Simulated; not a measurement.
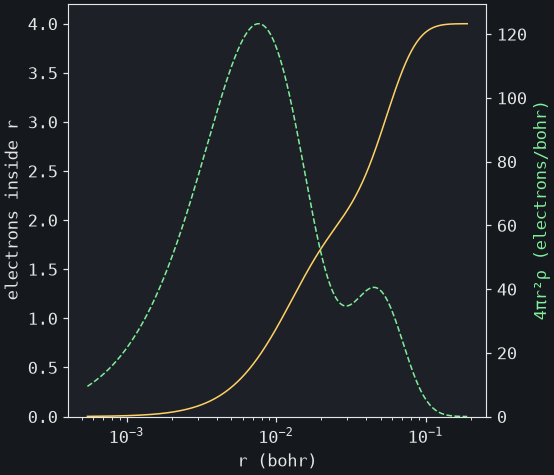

The U⁸⁸⁺ ion; electrons: [He] 2s2. Theory: scalar-relativistic Kohn-Sham, BLYP, spin-unpolarised, spherical densities, finite nucleus (computed with the in-house radial solver).

The plot shows the number of electrons inside radius r (solid) and the radial density 4πr²ρ (dashed).

**What does the plot show?**

The count levels off at 4 electrons. Half of them lie within 0.0270 bohr, 90 % within 0.0735 bohr and 99 % within 0.112 bohr. The radial density has a minimum at 0.0294 bohr, where the count stands at 2.1; this parts the shells that the density resolves.

The run behind this took 0.05 s of wall time on one thread (processor not recorded).
